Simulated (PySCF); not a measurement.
C$_{6}$H$_{15}$BO$_{2}$

```xyz
24

C    -2.1880   -1.1413   -0.8581
O    -1.6557    0.1197   -1.1660
C    -2.6010    1.1528   -1.0398
B     0.0063    0.6422    0.9245
O    -0.9635    0.3846    1.8087
C     1.1050   -0.4402    0.5245
C     1.5327   -0.4426   -0.9620
C     2.8347    0.2738   -0.5834
C     2.5502   -0.0148    0.8949
H    -2.9938   -1.4127   -1.5530
H    -1.3735   -1.8565   -0.9514
H    -2.5872   -1.1647    0.1637
H    -3.4639    0.9795   -1.6955
H    -2.0995    2.0718   -1.3329
H    -2.9486    1.2433   -0.0045
H     0.0650    1.7502    0.5473
H    -0.9929   -0.5131    2.1461
H     0.8522   -1.4386    0.8995
H     0.8665    0.0920   -1.6336
H     1.7008   -1.4460   -1.3507
H     3.7534   -0.1517   -0.9850
H     2.8097    1.3368   -0.8121
H     3.1434   -0.8389    1.2887
H     2.6358    0.8344    1.5710
```

Geometry: GFN2-xTB; at this geometry the atoms fall into two loosely joined parts.

Computed with PBE0/pcSseg-1, SCF density, gas phase, non-relativistic in PySCF 2.14.0.

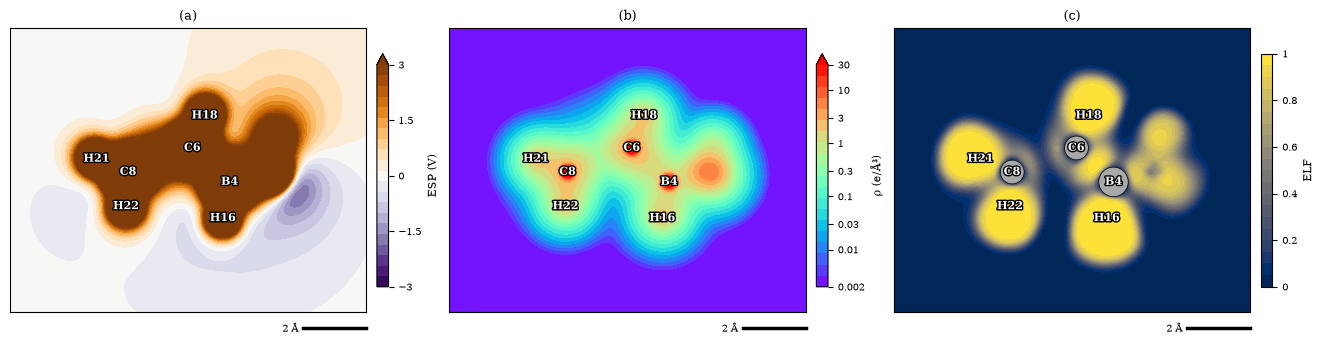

Figure 1. (a) molecular electrostatic potential; (b) electron density; (c) ELF on the plane of atoms H21, C8 and H22. Grey discs cover the atomic cores in the ELF map.

Interpret the plot.

Answer.
- Atoms in the plane: B, C and H.
- C–B (1.59 Å): the density is about 1.4 e/Å³ at the midpoint; the ELF peaks at about 1 between the atoms: a shared electron pair.
- C–H (1.10 Å): the density is about 1.9 e/Å³ at the midpoint; the ELF climbs to about 1 towards the hydrogen, as it does in any bond to H; an ordinary covalent bond to hydrogen.
- B–H (1.17 Å): ρ is about 1.3 e/Å³ halfway; the ELF climbs to about 1 towards the hydrogen: a covalent bond by its length.
- The ELF also peaks beside O5, away from the bonds: lone-pair regions.
- In this plane, outside the dense part of the molecule, the potential is most negative (−1.8 V) near O5, which lies off the plane.

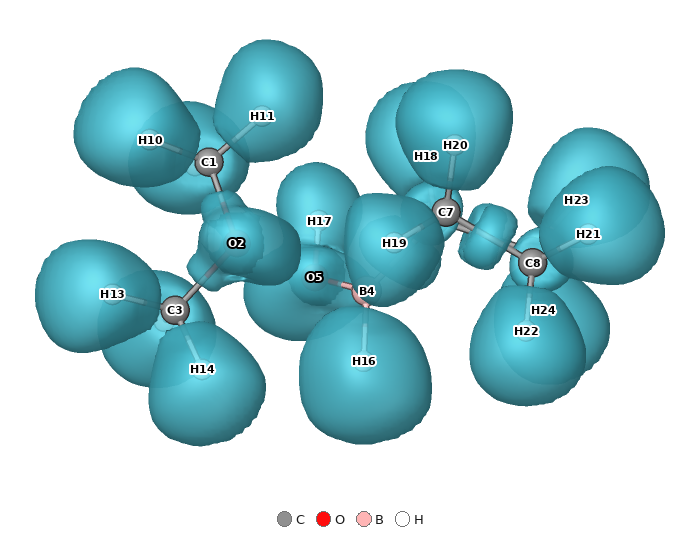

Figure 2. Isosurface of the electron localisation function at 0.75 (cyan), seen from one side. Only the valence region is drawn (cores and ρ < 0.01 e/Å³ removed).

Where are the electrons localised?

Answer. The ELF exceeds this value in one region between bonded B–C atoms (shared pairs), four regions between bonded C–C atoms (shared pairs), 14 regions around hydrogen nuclei, one region on O in which the atom's valence shell and bonds are merged and one joined region spread over several atoms (H, O), in which their bonds and any lone pairs are merged. Along the contacts the grid gives the following. B–O (1.34 Å): the ELF peaks at about 0.90 between the atoms, as expected for a short, strongly polar bond. C–O (1.40 Å): the ELF peaks at about 0.90 between the atoms, as expected for a polar covalent bond.

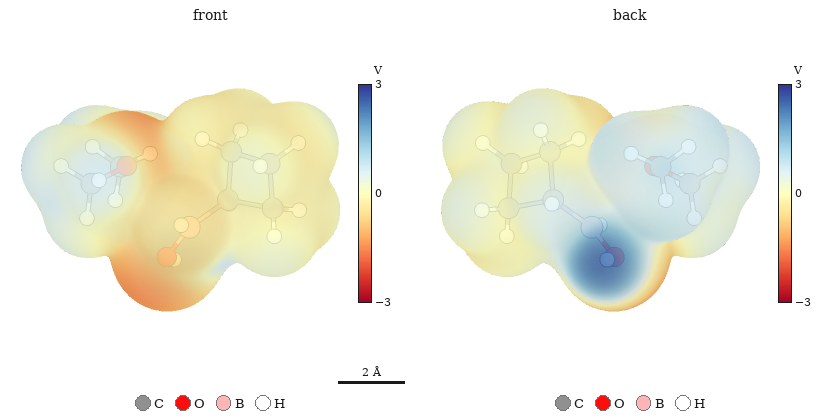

Figure 3. The electrostatic potential painted on the density surface at 0.002 e/bohr³, seen from the front and from behind; the colour scale runs from red (negative) to blue (positive).

Where is the surface potential most negative and most positive?

Answer. The most negative region (about −1.4 V) lies over O5, the most positive (about +2.3 V) over H17. O5 is a likely acceptor of a hydrogen bond.

How polar is the molecule by this calculation?

Answer. Its dipole moment is 2.24 D.

Run time: the PBE0/pcSseg-1 NMR shielding run behind this (24 atoms in its input) needed 1.8 min (wall time) on one thread of Arm Neoverse N1, with a peak memory of 0.98 GiB. The host was shared, so the time is rough.
